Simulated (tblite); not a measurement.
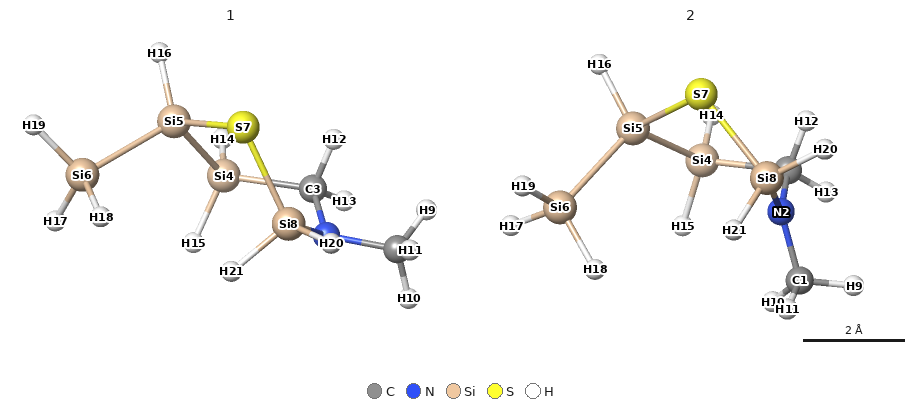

Two geometries of C₂H₁₃NSSi₄, drawn at one scale. One is the start of a relaxation, the other its converged end. Style: ball-and-stick. Shown from a free direction.

Computed with GFN2-xTB geometry optimisation, gas phase (tblite 0.8.0). 

Which of the two is the end point?

Structure 2 is the relaxed one. Over 250 geometry steps the energy falls by 90.7 kJ/mol. The largest move after the best rigid fit is that of H11, 2.04 Å. By element the largest moves are H 2.04 Å, C 1.31 Å, Si 1.02 Å, S 0.70 Å, N 0.57 Å. Among the contacts that change: Si4–Si8 3.440 → 3.833 Å, Si4–Si5 2.228 → 2.334 Å, Si5–Si6 2.238 → 2.328 Å, C3–Si4 1.854 → 1.920 Å. Among the angles between lasting bonds that change: S7–Si5–H16 113.1° → 98.0°, C1–N2–Si8 111.1° → 122.6°, S7–Si8–H20 112.1° → 103.4°. Among other motions, torsion angles change about Si5–Si6 by about 40°, Si4–Si5 by about 20°, S7–Si8 by about 20°.

Timing: the GFN2-xTB geometry optimisation behind this (21 atoms in its input) took 6 s of wall time on one thread of Arm Neoverse N1, with a peak memory of 0.18 GiB. The host was shared, so the time is rough.
